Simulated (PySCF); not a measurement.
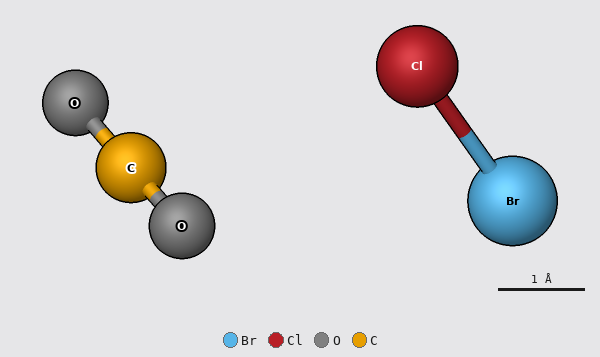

Fig. 1: The starting structure (ball-and-stick view, seen on its broad side).

Geometry relaxation of CBrClO₂

CBrClO₂, computed with PBE0-D3(BJ)/def2-SVPD geometry optimisation, gas phase (PySCF 2.14.0).

### Input file
```
{"job": {"xc": "PBE0", "basis": "def2-SVPD", "d3": "d3bj", "grid": 2, "kind": "geom", "shake": 0.01}, "charge": 0, "multiplicity": 1, "parts": [{"atoms": "0-1", "charge": 0, "multiplicity": 1}, {"atoms": "2-4", "charge": 0, "multiplicity": 1}]}
Br     1.110381    -0.022623    -0.013794
Cl    -1.025574     0.240297    -0.223786
O     -2.712267    -3.506975     1.010923
C     -2.061238    -2.741848     1.626184
O     -1.506349    -1.978802     2.221554
```

The first line tells a small driver script what to run in PySCF; the rest is the geometry in Å.

Machine: 1 CPU thread, shared host.

Run as:
```bash
OMP_NUM_THREADS=1 python <driver script> task.json out
```

### The program's output
```
step   0  E = -3221.68557721  max force = 0.083816
step   1  E = -3221.69098113  max force = 0.005417
step   2  E = -3221.69105021  max force = 0.001730
step   3  E = -3221.69114677  max force = 0.003947
step   4  E = -3221.69125387  max force = 0.006938
step   5  E = -3221.69141651  max force = 0.007984
step   6  E = -3221.69153940  max force = 0.004922
step   7  E = -3221.69157813  max force = 0.002103
step   8  E = -3221.69159005  max force = 0.000538
step   9  E = -3221.69160323  max force = 0.001775
step  10  E = -3221.69163125  max force = 0.002958
step  11  E = -3221.69164183  max force = 0.001794
step  12  E = -3221.69164475  max force = 0.000243
optimisation converged
```

### Trajectory as extended XYZ (Å, eV, eV/Å), 13 frames, from step=0 to step=12
```
5
Properties=species:S:1:pos:R:3:forces:R:3 step=0 energy=-87666.52988
Br    1.1104   -0.0226   -0.0138    0.0469  -0.0217   0.0185
Cl   -1.0256    0.2403   -0.2238   -0.0609   0.0292  -0.0475
O    -2.7123   -3.5070    1.0109    1.0420   0.7964   0.7010
C    -2.0612   -2.7418    1.6262   -3.9772  -4.3100  -3.5611
O    -1.5064   -1.9788    2.2216    2.9492   3.5062   2.8891
5
Properties=species:S:1:pos:R:3:forces:R:3 step=1 energy=-87666.67693
Br    1.0061   -0.0811   -0.0831   -0.0435  -0.0059   0.0067
Cl   -1.1173    0.2340   -0.3861    0.0241  -0.0095  -0.0100
O    -2.6023   -3.4727    1.1099   -0.0498  -0.0361  -0.0640
C    -1.9949   -2.7080    1.7347   -0.1598  -0.2270  -0.1856
O    -1.3888   -1.9500    2.3618    0.2290   0.2786   0.2529
5
Properties=species:S:1:pos:R:3:forces:R:3 step=2 energy=-87666.67880
Br    1.0003   -0.0855   -0.0780   -0.0170  -0.0093   0.0102
Cl   -1.1195    0.2320   -0.3925   -0.0022  -0.0073  -0.0117
O    -2.6005   -3.4600    1.0985    0.0139   0.0352  -0.0031
C    -1.9908   -2.7055    1.7350   -0.0657  -0.0890  -0.0788
O    -1.3827   -1.9557    2.3749    0.0711   0.0704   0.0835
5
Properties=species:S:1:pos:R:3:forces:R:3 step=3 energy=-87666.68143
Br    0.9837   -0.0989   -0.0622    0.0163  -0.0127   0.0142
Cl   -1.1280    0.2242   -0.4109   -0.0349  -0.0069  -0.0112
O    -2.5931   -3.4167    1.0653    0.0512   0.0673   0.0329
C    -1.9784   -2.6960    1.7355    0.1164   0.1552   0.1332
O    -1.3650   -1.9766    2.4115   -0.1491  -0.2030  -0.1691
5
Properties=species:S:1:pos:R:3:forces:R:3 step=4 energy=-87666.68435
Br    0.9584   -0.1195   -0.0377    0.0345  -0.0128   0.0158
Cl   -1.1427    0.2086   -0.4367   -0.0508  -0.0089  -0.0070
O    -2.5795   -3.3441    1.0160    0.0624   0.0650   0.0479
C    -1.9585   -2.6785    1.7354    0.2445   0.2957   0.3001
O    -1.3385   -2.0124    2.4626   -0.2905  -0.3390  -0.3568
5
Properties=species:S:1:pos:R:3:forces:R:3 step=5 energy=-87666.68877
Br    0.9209   -0.1495   -0.0013    0.0338  -0.0091   0.0134
Cl   -1.1661    0.1796   -0.4698   -0.0454  -0.0111   0.0016
O    -2.5538   -3.2303    0.9489    0.0494   0.0401   0.0352
C    -1.9282   -2.6487    1.7335    0.2734   0.2850   0.3604
O    -1.3030   -2.0675    2.5267   -0.3112  -0.3049  -0.4106
5
Properties=species:S:1:pos:R:3:forces:R:3 step=6 energy=-87666.69212
Br    0.8546   -0.2004    0.0614    0.0142  -0.0014   0.0036
Cl   -1.2078    0.1208   -0.5170   -0.0145  -0.0013   0.0093
O    -2.4914   -3.0190    0.8424    0.0132   0.0003   0.0148
C    -1.8741   -2.5925    1.7264    0.1495   0.1093   0.2254
O    -1.2576   -2.1705    2.6172   -0.1624  -0.1069  -0.2531
5
Properties=species:S:1:pos:R:3:forces:R:3 step=7 energy=-87666.69317
Br    0.8778   -0.1835    0.0409    0.0064  -0.0014   0.0035
Cl   -1.1964    0.1370   -0.4954   -0.0110  -0.0090   0.0117
O    -2.5130   -3.0918    0.8749    0.0063   0.0002   0.0008
C    -1.8913   -2.6090    1.7263    0.0689   0.0606   0.0922
O    -1.2707   -2.1307    2.5830   -0.0705  -0.0504  -0.1081
5
Properties=species:S:1:pos:R:3:forces:R:3 step=8 energy=-87666.69349
Br    0.8862   -0.1774    0.0342   -0.0031  -0.0003   0.0017
Cl   -1.1951    0.1366   -0.4798   -0.0027  -0.0112   0.0124
O    -2.5182   -3.1180    0.8850   -0.0009  -0.0010  -0.0081
C    -1.8960   -2.6116    1.7223   -0.0129  -0.0081  -0.0277
O    -1.2753   -2.1107    2.5636    0.0196   0.0205   0.0217
5
Properties=species:S:1:pos:R:3:forces:R:3 step=9 energy=-87666.69385
Br    0.8859   -0.1775    0.0357   -0.0077   0.0007   0.0004
Cl   -1.1996    0.1270   -0.4681    0.0023  -0.0103   0.0116
O    -2.5149   -3.1172    0.8806   -0.0050  -0.0028  -0.0112
C    -1.8935   -2.6065    1.7159   -0.0582  -0.0489  -0.0913
O    -1.2738   -2.1020    2.5546    0.0686   0.0613   0.0905
5
Properties=species:S:1:pos:R:3:forces:R:3 step=10 energy=-87666.69462
Br    0.8825   -0.1787    0.0413   -0.0119   0.0023  -0.0010
Cl   -1.2135    0.0975   -0.4348    0.0083  -0.0050   0.0061
O    -2.5037   -3.1101    0.8646   -0.0073  -0.0039  -0.0103
C    -1.8848   -2.5908    1.6965   -0.1003  -0.0902  -0.1469
O    -1.2678   -2.0787    2.5316    0.1112   0.0969   0.1521
5
Properties=species:S:1:pos:R:3:forces:R:3 step=11 energy=-87666.69490
Br    0.8793   -0.1794    0.0453   -0.0077   0.0023  -0.0002
Cl   -1.2212    0.0815   -0.4183    0.0054  -0.0004   0.0010
O    -2.4968   -3.1043    0.8546   -0.0036  -0.0028  -0.0049
C    -1.8794   -2.5825    1.6861   -0.0609  -0.0566  -0.0882
O    -1.2637   -2.0678    2.5214    0.0668   0.0576   0.0923
5
Properties=species:S:1:pos:R:3:forces:R:3 step=12 energy=-87666.69498
Br    0.8776   -0.1789    0.0469   -0.0019   0.0017   0.0009
Cl   -1.2227    0.0796   -0.4173    0.0000   0.0008  -0.0005
O    -2.4948   -3.1031    0.8522    0.0006  -0.0014  -0.0006
C    -1.8779   -2.5821    1.6844   -0.0081  -0.0088  -0.0123
O    -1.2625   -2.0673    2.5214    0.0094   0.0077   0.0125
```

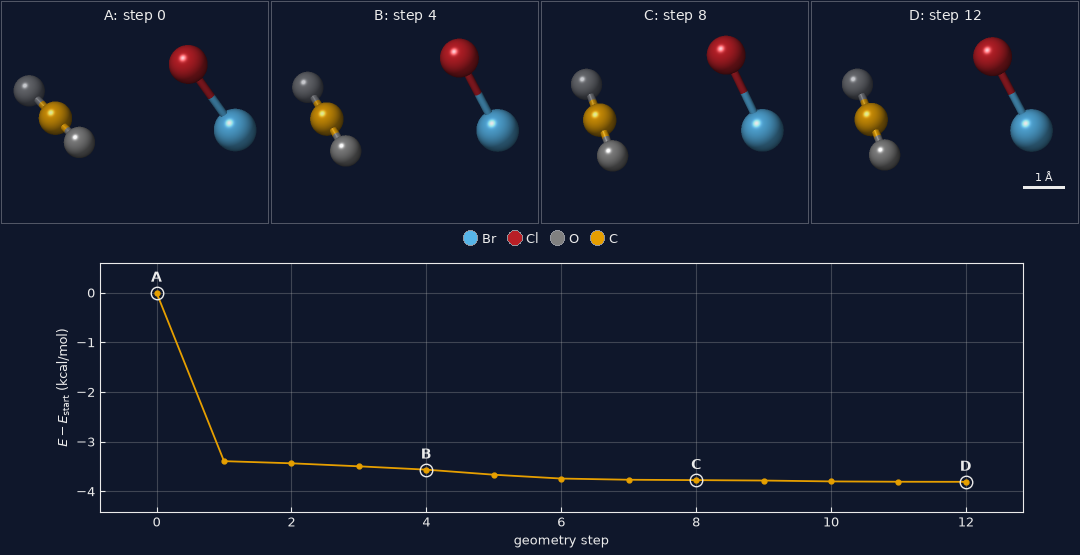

Fig. 2: Frames of the relaxation (ball-and-stick view, seen at a tilt) above the curves, on which the letters mark them (steps are counted from 0).

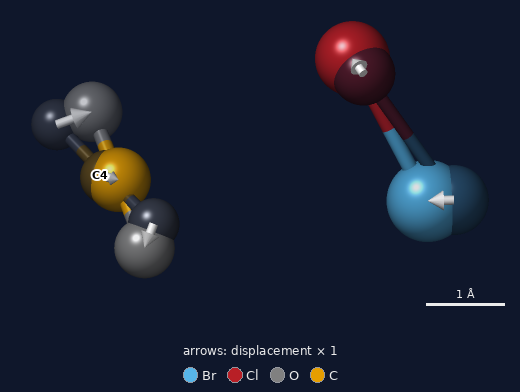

Fig. 3: Start (faint) and end (solid) with the displacements as white arrows, at true length (ball-and-stick view, seen at a tilt). The two geometries are laid on each other by the best rigid fit. Over 12 geometry steps the energy falls by 3.81 kcal/mol. Largest force component: 4.3 eV/Å at the start, 0.013 eV/Å at the end. O3 moves most after the best rigid fit: 0.49 Å. Largest moves by element: O 0.49 Å, Br 0.34 Å, Cl 0.30 Å, C 0.16 Å. Distances before and after: C4–O5 1.116 → 1.159 Å, O3–C4 1.178 → 1.160 Å, Br1–Cl2 2.162 → 2.166 Å. Among the angles that change: O3–C4–O5 176.2° → 179.6°. (Atoms are counted from 1 in the order of the input.)

### Key numbers

| quantity | value |
| --- | --- |
| outcome | converged |
| total energy | −3221.691645 hartree |
| dipole moment | 0.63 D |
| point group | C1 |
| wall time | 73 s |
| peak memory | 0.57 GiB |

Hardware: one thread of Arm Neoverse V2. The machine was shared with other jobs.
